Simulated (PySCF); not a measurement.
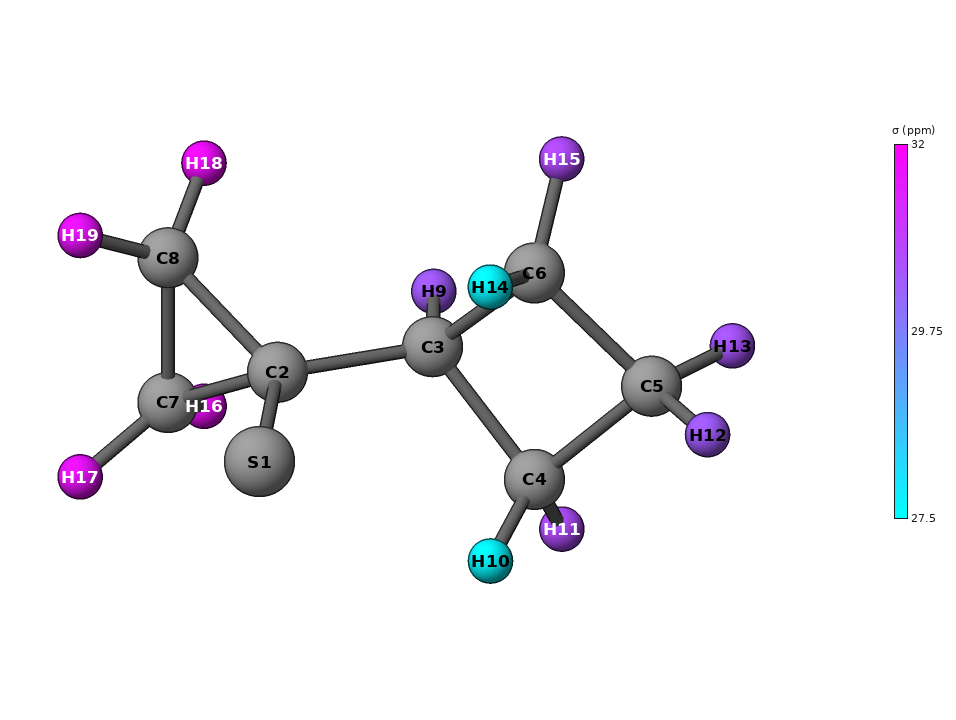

Atoms are coloured by their isotropic NMR shieldings (H only, the others grey). Charge −1, singlet. The geometry was computed by an optimisation with GFN2-xTB. No frequency run is at hand to confirm it as a minimum. Method: GIAO PBE0/pcSseg-1 NMR shielding, non-relativistic, gas phase (PySCF 2.14.0).

Which H atom is the most shielded (lowest chemical shift)?

H16, H18 (31.75 to 31.76 ppm).

Which H atom is the least shielded (highest chemical shift)?

H10, H14 (27.65 ppm).

How wide is the range of H shifts?

4.11 ppm.

Give the isotropic NMR shieldings of the H atoms atom by atom.

| atom | σ (ppm) |
| --- | --- |
| H9 | 30.38 |
| H10 | 27.65 |
| H11 | 30.64 |
| H12 | 30.37 |
| H13 | 30.49 |
| H14 | 27.65 |
| H15 | 30.65 |
| H16 | 31.76 |
| H17 | 31.65 |
| H18 | 31.75 |
| H19 | 31.66 |

Cost: the PBE0/pcSseg-1 NMR shielding run behind this (19 atoms in its input) needed 40 s (wall time) on one thread of Intel Xeon Platinum 8488C, with a peak memory of 0.9 GiB. The host was shared with other jobs.
